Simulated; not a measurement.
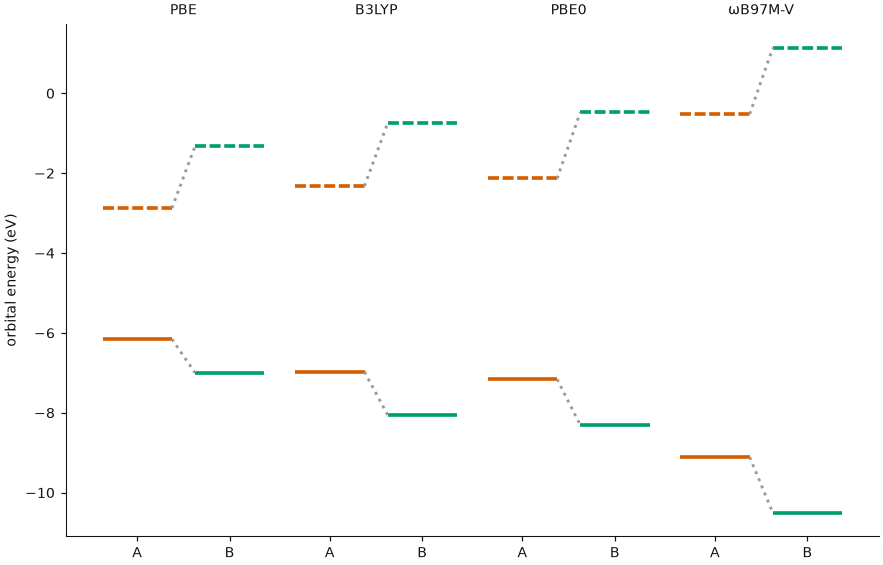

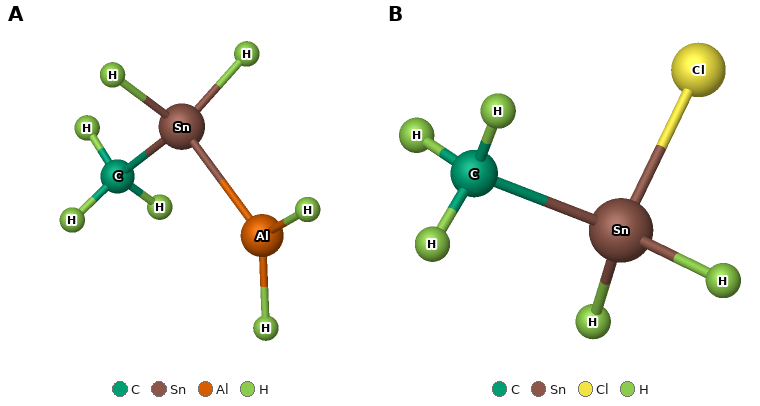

One change: A, CH₇AlSn (SMILES [CH3][SnH2][AlH2]), becomes B, CH₅ClSn (SMILES [CH3][SnH2][Cl]). AlH₂ on Sn is replaced by Cl. HOMO (solid) and LUMO (dashed) computed in def2-TZVPP at PBE0-D4/def2-TZVP geometries, both minima by their frequencies, gas phase. Empty levels above zero depend strongly on the basis.

Question: What does the change do to HOMO and LUMO?

Answer: PBE: the HOMO falls by 0.84 eV, the LUMO rises by 1.55 eV, and the separation goes from 3.28 to 5.67 eV. B3LYP: the HOMO falls by 1.08 eV, the LUMO rises by 1.57 eV, and the separation goes from 4.65 to 7.31 eV. PBE0: the HOMO falls by 1.15 eV, the LUMO rises by 1.65 eV, and the separation goes from 5.03 to 7.83 eV. ωB97M-V: the HOMO falls by 1.39 eV, the LUMO rises by 1.66 eV, and the separation goes from 8.59 to 11.65 eV.

Question: Do the functionals agree on the effect?

Answer: They agree on the direction for both levels; the HOMO shift lies between −1.39 and −0.84 eV and the LUMO shift between 1.55 and 1.66 eV, while the separations themselves differ by up to 6.0 eV between functionals.

Known limits of this run: core potentials past krypton; spin-orbit coupling is left out, and with Sn it can shift these values.
